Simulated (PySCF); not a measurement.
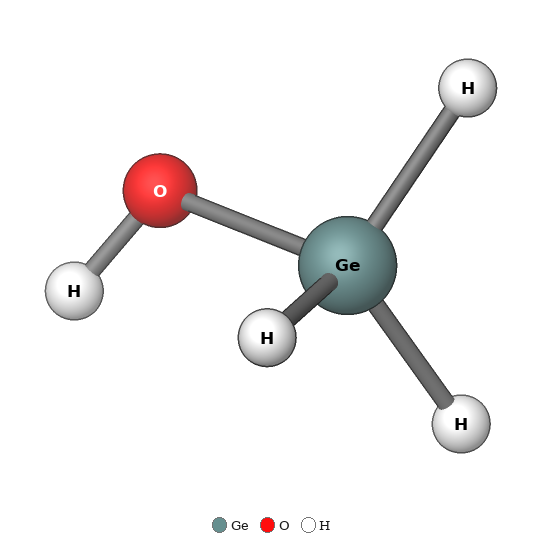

Every bond is drawn as one stick, whatever its order.

The geometry was computed by an optimisation with PBE0-D4/def2-TZVP. No frequency run is at hand to confirm it as a minimum.

Count the atoms of each element.

GeH4O, 6 atoms: 1 germanium, 4 hydrogen and 1 oxygen.

How many atoms are distinct by symmetry?

5: 1 Ge, 1 O, 2 H, 1 H, 1 H.

Give the symmetry (Schoenflies symbol).

Cs.

Count the bonded pairs by element.

3 Ge–H, 1 Ge–O, 1 O–H. Sticks follow a distance rule.

Time and hardware: the PBE0-D4/def2-TZVP relaxation behind this (6 atoms in its input) took 78 s of wall time on 4 threads of Arm Neoverse V1. The host was shared with other jobs.
